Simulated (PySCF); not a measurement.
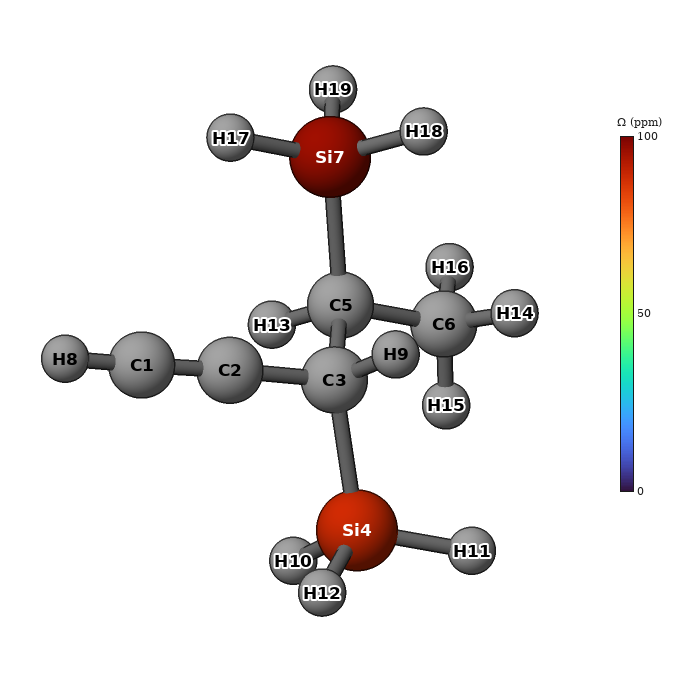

The Si atoms are coloured by the span of their shielding tensor. The geometry was computed by an optimisation with GFN2-xTB. No frequency run is at hand to confirm it as a minimum. Properties computed with GIAO PBE0/pcSseg-1 NMR shielding, non-relativistic, gas phase (PySCF 2.14.0). Principal shieldings σ11 ≤ σ22 ≤ σ33, span Ω = σ33 − σ11, skew κ = 3(σiso − σ22)/Ω.

Give the shielding tensors of the Si atoms.

| atom | σ11 | σ22 | σ33 | σiso | Ω | κ |
| --- | --- | --- | --- | --- | --- | --- |
| Si4 | 371.7 | 400.9 | 460.5 | 411.1 | 88.8 | 0.34 |
| Si7 | 373.7 | 389.7 | 469.7 | 411.0 | 96.0 | 0.67 |

Shieldings and span in ppm.

The geometry is semi-empirical. Around Si such bond lengths and angles can be off by a tenth of an ångström or more and by several degrees, and values that hang on the shape move with them.

Cost: the PBE0/pcSseg-1 NMR shielding run behind this (19 atoms in its input) took 48 s of wall time on one thread of Arm Neoverse N1, with a peak memory of 0.87 GiB. The host was shared, so the time is rough.
